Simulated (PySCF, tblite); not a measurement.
**C3H12BNS2: geometry, infrared bands and NMR shifts**

Aim: predict the infrared bands and NMR shifts of C3H12BNS2 (`C[NH2+][BH-](SC)SC`).

Computed with tblite 0.8.0 and PySCF 2.14.0, with density-fitted response routines of our own, on a single molecule in the gas phase. Atoms count from 0, in the outputs and in this text.

**1. The starting structure**

19 atoms, charge 0, multiplicity 1; geometry from: force field or distance geometry start.

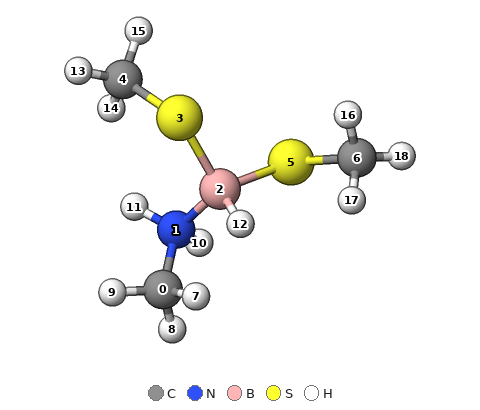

The starting geometry (carbon grey, nitrogen blue, boron pink, sulfur yellow, hydrogen white), atoms numbered.

**2. Geometry optimisation with GFN2-xTB**

What the job is given:

```
{"job": {"kind": "relax", "xc": "GFN2-xTB", "basis": "xTB"}, "charge": 0, "multiplicity": 1}
C     -1.620700    -1.792300    -0.226300
N     -0.969900    -0.599500    -0.760500
B      0.163500    -0.187000     0.184600
S     -0.194900     1.388500     1.146400
C     -1.076800     2.645400     0.230400
S      1.763500     0.022100    -0.798100
C      3.100300    -0.461000     0.351100
H     -1.009500    -2.247400     0.577800
H     -1.688400    -2.549400    -1.046500
H     -2.652200    -1.573800     0.158500
H     -0.586900    -0.894300    -1.690200
H     -1.656900     0.157800    -0.953400
H      0.344500    -1.116400     0.921700
H     -1.915000     3.027300     0.851600
H     -1.487200     2.262100    -0.715300
H     -0.448100     3.551200     0.035600
H      3.193500     0.371800     1.071000
H      2.722100    -1.355400     0.883900
H      4.009300    -0.640700    -0.229700
```

Run with:

```
OMP_NUM_THREADS=1 python probes_run.py task.json out
```

One launch serves the whole session: the jobs run in the order shown.

Output:

```text
step      E/eV     max force
  0    -630.69564    1.963
  1    -630.94457    1.098
  2    -631.07479    0.751
  3    -631.14134    0.706
  4    -631.19748    0.545
  5    -631.22731    0.437
  6    -631.25136    0.356
  7    -631.27411    0.397
  8    -631.29503    0.428
  9    -631.31008    0.269
 10    -631.31975    0.237
 11    -631.32786    0.251
 12    -631.33812    0.417
 13    -631.35021    0.423
 14    -631.36247    0.282
 15    -631.37447    0.271
 16    -631.38700    0.312
 17    -631.39973    0.406
 18    -631.41166    0.302
 19    -631.42295    0.279
 20    -631.43580    0.281
 21    -631.45279    0.347
 22    -631.47192    0.339
 23    -631.48850    0.357
 24    -631.50342    0.345
 25    -631.51981    0.349
 26    -631.53717    0.435
 27    -631.55333    0.314
 28    -631.56390    0.356
 29    -631.57445    0.286
 30    -631.58224    0.255
 31    -631.59331    0.149
 32    -631.59665    0.123
 33    -631.60188    0.142
 34    -631.60562    0.161
 35    -631.60997    0.137
 36    -631.61329    0.122
 37    -631.61692    0.140
 38    -631.62167    0.152
 39    -631.62809    0.191
 40    -631.63537    0.213
 41    -631.64299    0.233
 42    -631.65199    0.204
 43    -631.66074    0.218
 44    -631.66924    0.224
 45    -631.67449    0.166
 46    -631.67923    0.135
 47    -631.68249    0.112
 48    -631.68539    0.099
 49    -631.68665    0.078
 50    -631.68750    0.071
 51    -631.68841    0.062
 52    -631.68936    0.059
 53    -631.68994    0.048
 54    -631.69023    0.043
 55    -631.69048    0.044
 56    -631.69081    0.047
 57    -631.69120    0.047
 58    -631.69157    0.057
 59    -631.69192    0.063
 60    -631.69231    0.062
 61    -631.69284    0.060
 62    -631.69347    0.059
 63    -631.69410    0.052
 64    -631.69464    0.046
 65    -631.69515    0.047
 66    -631.69566    0.059
 67    -631.69614    0.054
 68    -631.69657    0.049
 69    -631.69696    0.045
 70    -631.69735    0.056
 71    -631.69777    0.070
 72    -631.69829    0.063
 73    -631.69890    0.056
 74    -631.69963    0.065
 75    -631.70051    0.072
 76    -631.70161    0.102
 77    -631.70280    0.130
 78    -631.70436    0.109
 79    -631.70591    0.128
 80    -631.70760    0.105
 81    -631.70857    0.115
 82    -631.70990    0.079
 83    -631.71070    0.053
 84    -631.71138    0.046
 85    -631.71166    0.045
 86    -631.71226    0.058
 87    -631.71267    0.049
 88    -631.71310    0.044
 89    -631.71339    0.036
 90    -631.71377    0.041
 91    -631.71426    0.044
 92    -631.71486    0.055
 93    -631.71537    0.042
 94    -631.71567    0.035
 95    -631.71593    0.040
 96    -631.71623    0.041
 97    -631.71683    0.040
 98    -631.71711    0.040
 99    -631.71743    0.035
100    -631.71766    0.033
101    -631.71792    0.032
102    -631.71815    0.032
103    -631.71836    0.025
104    -631.71854    0.031
105    -631.71868    0.032
106    -631.71879    0.028
107    -631.71892    0.025
108    -631.71912    0.026
109    -631.71937    0.036
110    -631.71961    0.035
111    -631.71984    0.037
112    -631.72010    0.042
113    -631.72047    0.038
114    -631.72102    0.043
115    -631.72167    0.053
116    -631.72229    0.071
117    -631.72284    0.089
118    -631.72380    0.073
119    -631.72551    0.075
120    -631.72657    0.076
121    -631.72772    0.097
122    -631.72853    0.103
123    -631.72917    0.142
124    -631.73056    0.078
125    -631.73173    0.064
126    -631.73290    0.071
127    -631.73360    0.066
128    -631.73450    0.055
129    -631.73502    0.028
130    -631.73519    0.021
131    -631.73526    0.021
132    -631.73531    0.017
133    -631.73537    0.013
134    -631.73541    0.012
135    -631.73544    0.012
136    -631.73548    0.016
137    -631.73554    0.018
138    -631.73562    0.021
139    -631.73571    0.024
140    -631.73581    0.021
141    -631.73591    0.018
142    -631.73603    0.022
143    -631.73617    0.026
144    -631.73631    0.027
145    -631.73646    0.028
146    -631.73665    0.032
147    -631.73691    0.034
148    -631.73728    0.043
149    -631.73773    0.069
150    -631.73837    0.060
151    -631.73914    0.065
152    -631.74029    0.074
153    -631.74117    0.093
154    -631.74189    0.111
155    -631.74212    0.183
156    -631.74343    0.049
157    -631.74390    0.053
158    -631.74447    0.128
159    -631.74533    0.057
160    -631.74572    0.054
161    -631.74610    0.130
162    -631.74699    0.075
163    -631.74748    0.061
164    -631.74859    0.083
165    -631.74925    0.049
166    -631.74996    0.046
167    -631.75029    0.034
168    -631.75052    0.045
169    -631.75082    0.041
170    -631.75108    0.051
171    -631.75129    0.047
172    -631.75152    0.052
173    -631.75192    0.053
174    -631.75237    0.049
175    -631.75268    0.037
176    -631.75290    0.029
177    -631.75304    0.044
178    -631.75318    0.035
179    -631.75334    0.026
180    -631.75355    0.020
181    -631.75364    0.019
182    -631.75372    0.019
183    -631.75377    0.018
184    -631.75383    0.018
185    -631.75390    0.024
186    -631.75398    0.024
187    -631.75408    0.028
188    -631.75419    0.023
189    -631.75433    0.023
190    -631.75449    0.023
191    -631.75463    0.024
192    -631.75473    0.021
193    -631.75479    0.018
194    -631.75484    0.012
195    -631.75488    0.011
196    -631.75491    0.013
197    -631.75493    0.011
198    -631.75495    0.011
199    -631.75497    0.009
```

Along the way: (not every step is listed)

```csv
step,energy from step 0 (eV),largest force (eV/Å)
0,0.0000,1.9625
1,-0.2489,1.0976
2,-0.3791,0.7508
3,-0.4457,0.7058
4,-0.5018,0.5450
5,-0.5317,0.4366
6,-0.5557,0.3559
7,-0.5785,0.3970
8,-0.5994,0.4278
26,-0.8415,0.4348
44,-0.9736,0.2237
62,-0.9978,0.0586
80,-1.0120,0.1048
98,-1.0215,0.0402
116,-1.0267,0.0712
134,-1.0398,0.0123
152,-1.0446,0.0738
170,-1.0554,0.0508
188,-1.0585,0.0230
194,-1.0592,0.0124
195,-1.0592,0.0114
196,-1.0593,0.0129
197,-1.0593,0.0111
198,-1.0593,0.0109
199,-1.0593,0.0094
```

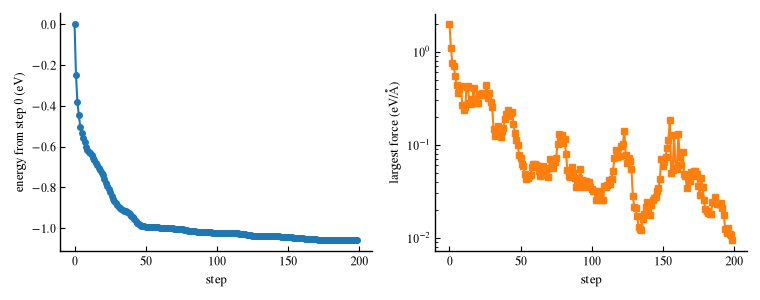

Energy and force, step by step.

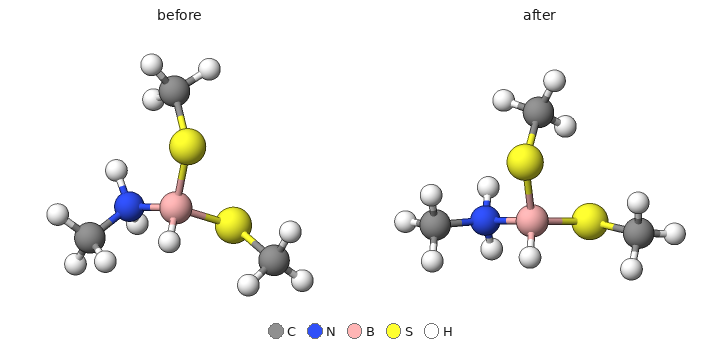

Before and after, at one scale.

Close pairs (by a distance rule), those that changed most:

```csv
bond,before (Å),after (Å),change (Å)
N1–B2,1.532,1.630,+0.097
S3–C4,1.788,1.828,+0.041
C0–H9,1.122,1.089,-0.033
B2–S5,1.889,1.921,+0.032
C4–H15,1.120,1.088,-0.032
C0–H8,1.118,1.089,-0.029
N1–H10,1.048,1.020,-0.028
C4–H13,1.111,1.085,-0.026
```

The final coordinates are the input of the step that follows.

**3. Harmonic vibrations with GFN2-xTB**

What the job is given:

```
{"job": {"kind": "ir", "xc": "GFN2-xTB", "basis": "xTB"}, "charge": 0, "multiplicity": 1}
C     -2.070837    -1.614129    -0.267328
N     -0.883054    -0.964655    -0.829317
B      0.248107    -0.533993     0.261911
S     -0.547059     0.779734     1.375939
C     -0.719425     2.183406     0.216921
S      1.680289     0.093574    -0.854753
C      2.971296     0.263175     0.405898
H     -1.776681    -2.549835     0.202728
H     -2.819532    -1.809821    -1.034211
H     -2.488711    -0.963966     0.500389
H     -0.424308    -1.565468    -1.513667
H     -1.147300    -0.105091    -1.311942
H      0.561490    -1.475787     0.900594
H     -0.661829     3.094807     0.802434
H     -1.684551     2.136887    -0.284230
H      0.094243     2.149954    -0.503990
H      2.634629     0.964949     1.163982
H      3.160867    -0.710215     0.850085
H      3.862561     0.635726    -0.088905
```

Output:

```text
mode    cm-1     km/mol
  1      37.8      7.17
  2      62.8      2.45
  3      94.1     12.26
  4     111.4      2.96
  5     136.5      5.76
  6     148.9      0.88
  7     168.5      7.33
  8     178.5      7.68
  9     223.4      1.76
 10     261.5      8.34
 11     315.8      3.22
 12     357.9      6.13
 13     548.7      8.86
 14     622.8     29.61
 15     682.8     76.12
 16     721.1      6.24
 17     743.7      2.01
 18     766.4     49.63
 19     943.0     64.30
 20     946.1      8.22
 21     955.3     16.20
 22     960.6      8.70
 23     967.8      9.44
 24     995.9     46.96
 25    1026.1     75.21
 26    1071.2     30.81
 27    1090.7    121.12
 28    1234.2     80.79
 29    1245.3     42.14
 30    1317.0      4.98
 31    1323.1      2.97
 32    1405.3     12.32
 33    1452.2      0.97
 34    1453.3      3.65
 35    1457.2      4.11
 36    1458.9      8.25
 37    1472.7      4.63
 38    1476.9     19.17
 39    1496.3     35.27
 40    2553.3     99.37
 41    2988.7     25.70
 42    3002.7      4.44
 43    3019.2     28.44
 44    3020.4     10.33
 45    3023.9      9.82
 46    3033.6      2.29
 47    3051.0     10.29
 48    3054.1      6.42
 49    3054.8      3.36
 50    3321.2     13.80
 51    3328.1     11.11
```

Hardware: 1 thread of Arm Neoverse V2, shared host.

The strongest bands and the atoms that carry them (share of the mass-weighted mode):

```csv
cm⁻¹,km/mol,atoms
683,76.1,"B2 57 %, N1 22 %"
766,49.6,"H11 23 %, H10 22 %, B2 21 %, N1 14 %"
943,64.3,"H15 31 %, H13 18 %, H12 16 %"
996,47.0,H12 61 %
1026,75.2,"H12 46 %, H10 20 %, B2 10 %"
1091,121.1,"N1 34 %, C0 25 %, H7 11 %"
1234,80.8,"H10 40 %, N1 16 %, H9 12 %, C0 11 %"
2553,99.4,H12 93 %
```

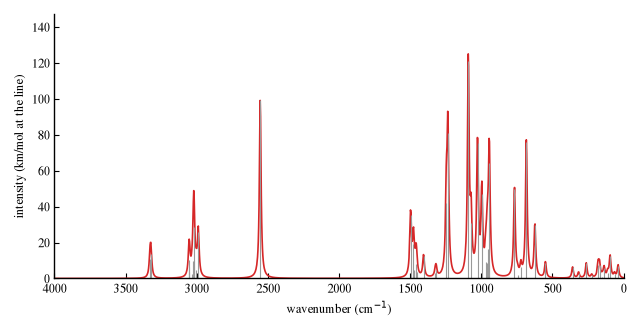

The infrared spectrum from these modes, unscaled. Lines are broadened to a width of 14 cm⁻¹ (Lorentzian).

**4. NMR shieldings: PBE0/pcSseg-1**

Same as in step 3 but for these lines:

```diff
@@ -1,2 +1,2 @@
-{"job": {"kind": "ir", "xc": "GFN2-xTB", "basis": "xTB"}, "charge": 0, "multiplicity": 1}
+{"job": {"kind": "nmr", "xc": "PBE0", "basis": "pcSseg-1"}, "charge": 0, "multiplicity": 1}
 C     -2.070837    -1.614129    -0.267328
```

Method: GIAO PBE0/pcSseg-1 NMR shielding, non-relativistic, gas phase.

Output:

```text
coarse grid: 16096 points
cycle   1  E = -996.9079911779  dE =  4.819e-01  |g| = 3.749e-01  |ddm| = 3.756e+00
cycle   2  E = -996.9242544638  dE = -1.626e-02  |g| = 3.379e-01  |ddm| = 1.075e+00
cycle   3  E = -996.9545839358  dE = -3.033e-02  |g| = 5.960e-02  |ddm| = 4.665e-01
cycle   4  E = -996.9552363264  dE = -6.524e-04  |g| = 2.560e-02  |ddm| = 6.891e-02
cycle   5  E = -996.9553785942  dE = -1.423e-04  |g| = 5.041e-03  |ddm| = 2.760e-02
cycle   6  E = -996.9553840997  dE = -5.505e-06  |g| = 1.894e-03  |ddm| = 8.356e-03
final grid: 143784 points
cycle   7  E = -996.9975166772  dE = -4.527e-05  |g| = 1.241e-02  |ddm| = 3.593e-02
cycle   8  E = -996.9974952935  dE =  2.138e-05  |g| = 1.551e-02  |ddm| = 2.721e-02
cycle   9  E = -996.9975553217  dE = -6.003e-05  |g| = 8.445e-04  |ddm| = 1.580e-02
cycle  10  E = -996.9975554620  dE = -1.403e-07  |g| = 2.730e-04  |ddm| = 9.050e-04
cycle  11  E = -996.9975554772  dE = -1.526e-08  |g| = 6.069e-05  |ddm| = 2.537e-04
cycle  12  E = -996.9975554781  dE = -8.492e-10  |g| = 2.317e-05  |ddm| = 8.365e-05
converged SCF energy = -996.9975554781

GIAO shielding tensors (ppm)
atom      isotropic    diamagn.    paramagn.     s11        s22        s33       span
  0 C      156.561     243.621     -87.060    135.358    146.377    187.948     52.590
  1 N      209.316     323.092    -113.775    192.688    217.388    217.874     25.186
  2 B      103.662     192.169     -88.507     84.922    106.518    119.547     34.625
  3 S      683.941    1059.497    -375.556    568.587    606.961    876.275    307.688
  4 C      177.778     252.387     -74.609    166.820    172.843    193.671     26.851
  5 S      695.114    1060.940    -365.826    551.114    633.251    900.976    349.862
  6 C      170.115     250.345     -80.230    157.937    163.138    189.270     31.333
  7 H       29.467      27.984       1.483     24.709     27.004     36.688     11.979
  8 H       29.453      26.629       2.824     24.390     26.567     37.402     13.012
  9 H       27.591      28.875      -1.284     20.935     29.930     31.908     10.973
 10 H       28.640      32.566      -3.925     19.490     28.508     37.924     18.435
 11 H       29.243      34.767      -5.524     23.394     28.703     35.631     12.237
 12 H       28.360      32.762      -4.402     25.448     28.474     31.160      5.712
 13 H       29.904      29.980      -0.076     23.985     26.633     39.093     15.107
 14 H       30.455      31.655      -1.199     24.079     28.187     39.100     15.021
 15 H       28.474      31.760      -3.286     21.532     30.078     33.812     12.280
 16 H       29.528      30.972      -1.444     22.776     29.493     36.316     13.540
 17 H       29.640      30.165      -0.525     23.899     27.194     37.826     13.927
 18 H       29.963      29.183       0.780     24.102     26.686     39.102     15.000
```

It took 37 s on 1 thread of Arm Neoverse V2, shared host; peak memory 0.86 GiB.

Shifts follow as δ = σ(reference) − σ, with reference shieldings (ppm) from runs at the same level and on the same kind of geometry: ¹H TMS 31.72, ¹³C TMS 186.9, ¹⁵N NH3 267.7, ¹¹B BF3·OEt2 100.1, ³³S CS2 504. The references are single molecules in the gas phase, so shifts against H2O, NH3, PH3, H3PO4 or CFCl3 are not on the usual liquid scales and can be off by tens of ppm. Atoms listed in one row are averaged.

```csv
atoms,environment,σ (ppm),δ (ppm),δ scaled to CDCl3
C0,methyl carbon bonded to N,156.6,30.4,27.7
"C4, C6",methyl carbon bonded to S,173.9,13.0,6.3
H12,"hydrogen on a boron bonded to N, 2 S",28.36,3.36,–
"H7, H8, H9",hydrogen on a methyl carbon bonded to N,28.84,2.88,2.82
"H10, H11",hydrogen on a donor nitrogen of a Lewis adduct,28.94,2.78,–
"H13, H14, H15, H16, H17, H18",hydrogen on a methyl carbon bonded to S,29.66,2.06,2.04
N1,donor nitrogen of a Lewis adduct,209.3,58.4,–
B2,"boron bonded to N, 2 S, H",103.7,-3.6,–
"S3, S5","sulfur bonded to C, B",690,-186,–
```

The scaled column applies a straight-line fit of computed shieldings to shifts measured in CDCl3, with any fitted terms for Cl, Br or S neighbours (root-mean-square error 0.16 ppm for H, 1.9 ppm for C).

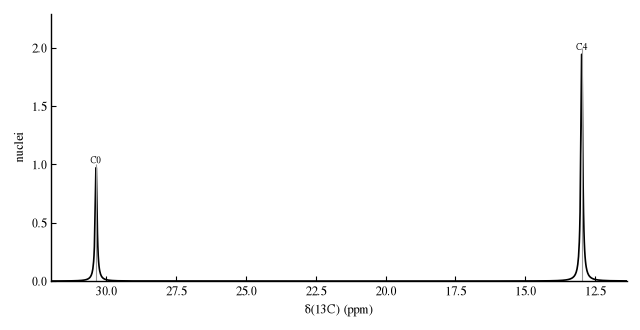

¹³C lines at the computed shifts, without couplings. Lines are broadened to a width of 0.08 ppm (Lorentzian).

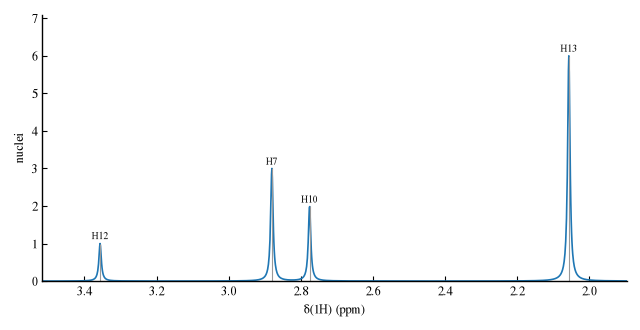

¹H lines at the computed shifts, without couplings. Lines are broadened to a width of 0.01 ppm (Lorentzian).

Charges from the same density, by scheme (e):

```csv
atoms,Mulliken,IAO,Hirshfeld,ESP fit
C0,-0.13,-0.32,-0.04,0.04
N1,-0.43,-0.28,-0.05,-0.27
B2,-0.01,-0.23,0.00,0.13
"S3, S5",-0.28,-0.09,-0.12,-0.40
"C4, C6",-0.37,-0.50,-0.13,-0.12
```

ESP fit charges:

C0 0.04; N1 -0.27; B2 0.13; S3 -0.38; C4 -0.07; S5 -0.43; C6 -0.17; H7 0.06; H8 0.03; H9 0.04; H10 0.24; H11 0.32; H12 -0.03; H13 0.10; H14 0.03; H15 0.04; H16 0.10; H17 0.07; H18 0.14

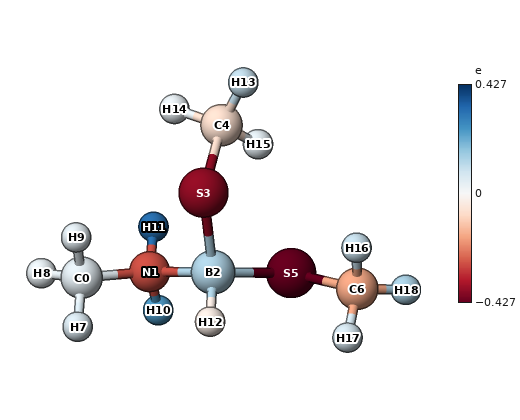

ESP fit charges, as colours on the atoms.

Mayer bond orders: C0–N1 0.94, N1–B2 0.58, B2–S3 0.97, S3–C4 0.99, B2–S5 0.98, S5–C6 1.00.

The fields below are evaluated on a grid from the run's orbitals.

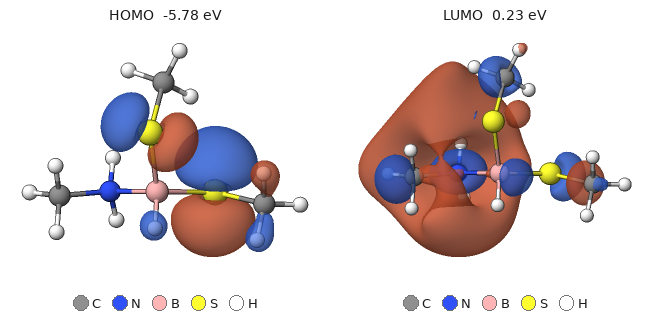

Frontier orbitals at PBE0/pcSseg-1; each surface holds 70 % of the orbital's density, blue and red mark the sign.

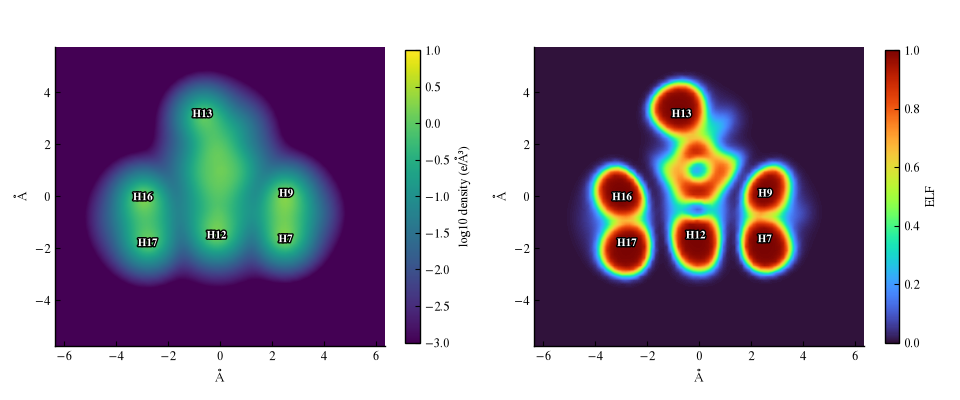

Density (left) and ELF (right) in a plane through or near 6 of the atoms.

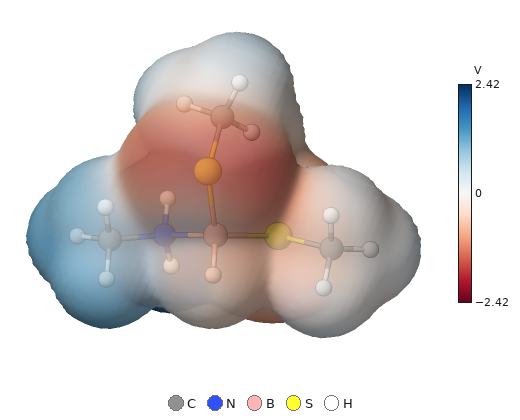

The potential that a unit positive charge feels on the 0.002 e/bohr³ surface, from -1.54 V near S3 to 2.42 V near H11.

**5. Results**

| quantity | value |
| --- | --- |
| strongest single infrared mode (GFN2-xTB) | 1091 cm⁻¹, 121 km/mol |
| zero-point energy (GFN2-xTB) | 97.8 kcal/mol |
| ¹³C shifts against TMS (PBE0/pcSseg-1, means over atoms taken as alike) | 30.4, 13.0 ppm |
| ¹H shifts against TMS (PBE0/pcSseg-1, means over atoms taken as alike) | 3.36, 2.88, 2.78, 2.06 ppm |
| ¹⁵N shifts against NH3 (PBE0/pcSseg-1) | 58.4 ppm |
| ¹¹B shifts against BF3·OEt2 (PBE0/pcSseg-1) | -3.6 ppm |
| ³³S shifts against CS2 (PBE0/pcSseg-1, means over atoms taken as alike) | -186 ppm |
| surface potential, least and greatest | -1.54 V and 2.42 V |

In words: Relaxing lowered the energy by 1.059 eV in 199 steps; the close pair that moved most is N1–B2, from 1.532 to 1.630 Å. All 51 modes are real, so the xTB geometry is a minimum. The strongest single mode, at 1091 cm⁻¹, is carried by N1, C0, H7. GFN2-xTB is a fitted tight-binding method: band positions and strengths are rough. Its intensities can rank the bands wrongly. C0 (methyl carbon bonded to N) lies farthest downfield among carbon, at 30.4 ppm; pulled downfield by the heteroatom. At PBE0/pcSseg-1: The widest tensor belongs to S3, S5: span 329 ppm, with a paramagnetic part of -371 ppm.
